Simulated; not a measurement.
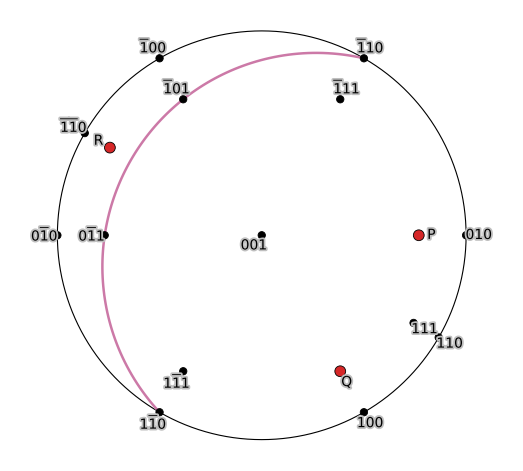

Stereographic projection of plane normals (upper hemisphere) centred on (0 0 1). Crystal: Cm, coordinates from a relaxation at fixed volume with the program, DFT PBE, spin-orbit coupling, plane waves, PAW. The drawing is computed from the coordinates (standard cell, symmetry found to 0.002 Å).

a = 3.487 Å, b = 3.487 Å, c = 11.333 Å, α = 90.00°, β = 90.00°, γ = 120.00°.

**Index the poles marked P, Q, R.**

P is (0 1 1), in four indices (0 1 −1 1), 75.1° from the centre; Q is (1 0 1), in four indices (1 0 −1 1), 75.1° from the centre; R is (−1 −1 1), in four indices (−1 −1 2 1), 81.3° from the centre.

**Which zone does the coloured great circle trace?**

The zone [1 1 1]: its poles satisfy h + k + l = 0.

**What is the angle between the normals of (−1 1 1) and (1 0 1), and what are their d_hkl = 1/|g|?**

113.6°; d = 2.918 Å and 2.918 Å.

Run time: a run of the PBE fixed-volume relaxation with spin-orbit coupling behind this (4 atoms in its input) needed 98 s (wall time) on 8 threads of Intel Xeon Platinum 8259CL (Skylake/Cascade Lake), with a peak memory of 3.2 GiB. The host was shared, and the program was a development build.
